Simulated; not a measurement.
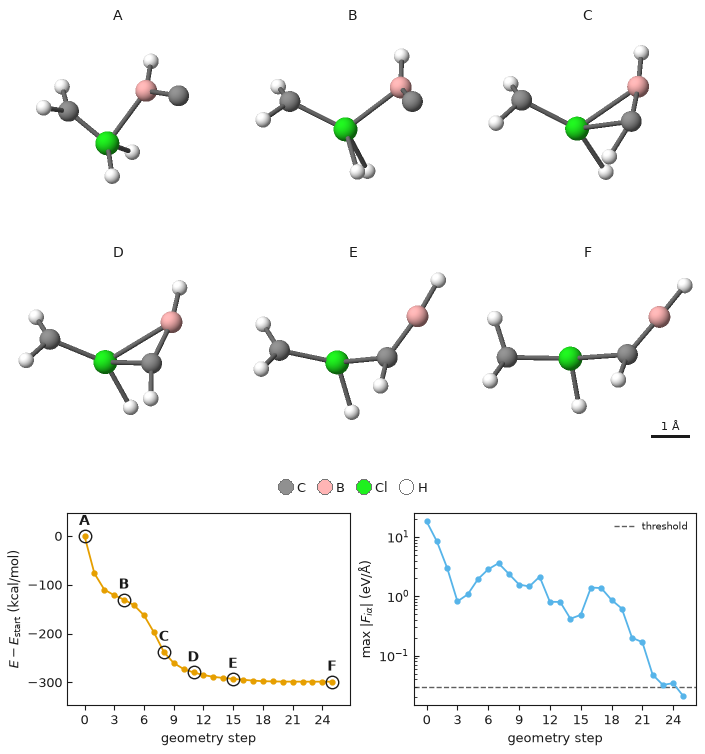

Frames of a relaxation of C2H5BCl (charge +1), marked on the history of the run. Style: ball-and-stick. Shown from a free direction.



Method: RKS PBE-D4/def2-SVP. (force threshold 0.03 eV/Å; at most 250 steps)

**Describe the path.**

Over 25 geometry steps the energy falls by 298.6 kcal/mol. The largest force component goes from 18 to 0.021 eV/Å. The largest move after the best rigid fit is that of an H atom, 1.84 Å. Largest moves by element: H 1.84 Å, B 1.22 Å, C 1.16 Å, Cl 0.78 Å. Near-neighbour distances that change, for instance: B–C 2.195 → 4.349 Å, C–H 2.910 → 1.097 Å, Cl–H 1.330 → 2.609 Å, B–Cl 1.789 → 2.819 Å. New bonds form: C–Cl (2.88 → 2.07 Å), C–H (2.91 → 1.10 Å). Bonds break: B–Cl (1.79 → 2.82 Å), Cl–H (1.33 → 2.61 Å). Among the angles between lasting bonds that change: C–B–H 128.2° → 173.4°, C–Cl–H 119.2° → 101.6°, Cl–C–H 121.7° → 108.3°. From step 0 to 4: B and H atoms move most (0.54 Å), energy −130.3 kcal/mol. From step 4 to 8: a C atom moves most (0.77 Å), energy −107.1 kcal/mol. From step 8 to 11: an H atom moves most (0.57 Å), energy −42.1 kcal/mol. From step 11 to 15: an H atom moves most (0.78 Å), energy −13.3 kcal/mol. From step 15 to 25: an H atom moves most (0.50 Å), energy −5.72 kcal/mol.

```
step  E − E(0), kcal/mol  largest force component, eV/Å
   0                0.00                        18.1609
   1              -76.70                         8.3768
   2             -109.81                         2.9907
   3             -121.37                         0.8192
   4             -130.35                         1.0756
   5             -141.90                         1.9433
   6             -162.39                         2.8505
   7             -197.35                         3.5988
   8             -237.47                         2.3846
   9             -260.36                         1.5753
  10             -272.65                         1.4620
  11             -279.57                         2.1353
  12             -284.85                         0.8063
  13             -288.70                         0.8026
  14             -290.92                         0.4184
  15             -292.84                         0.4848
  16             -294.65                         1.4023
  17             -296.34                         1.3735
  18             -297.59                         0.8680
  19             -298.03                         0.6217
  20             -298.43                         0.1996
  21             -298.50                         0.1688
  22             -298.54                         0.0479
  23             -298.55                         0.0322
  24             -298.56                         0.0343
  25             -298.56                         0.0207
```

Cost: the run behind this (9 atoms in its input) needed 29 s on 2 threads of AMD EPYC 7B13. Launch command: `dft run in.yaml --threads 2 --pin off --events-out ev --progress --plain --max-ram 4352MiB`. The host was shared with other jobs. The program was a development build.
